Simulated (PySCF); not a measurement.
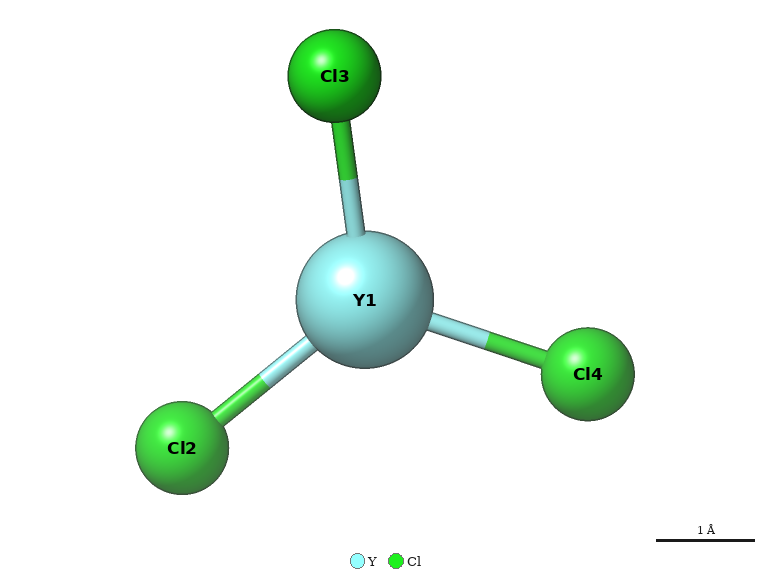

Orthographic view. Depth is shown by fading: the farther an atom, the more it takes the colour of the background. Charge 0, singlet. The geometry was computed by an optimisation with PBE0-D3(BJ)/def2-SVP. No frequency run is at hand to confirm it as a minimum.

Write a Z-matrix (Å, degrees) in the order of the atom numbers, with these reference atoms: 2 to 1; 3 to 1, 2; 4 to 1, 3, 2.

```
Y  
Cl   1   2.440
Cl   1   2.426   2   121.8
Cl   1   2.426   3   115.9   2  -172.1
```

Time and hardware: the PBE0-D3(BJ)/def2-SVP geometry optimisation behind this (4 atoms in its input) needed 55 s of wall time on one thread (processor not recorded).
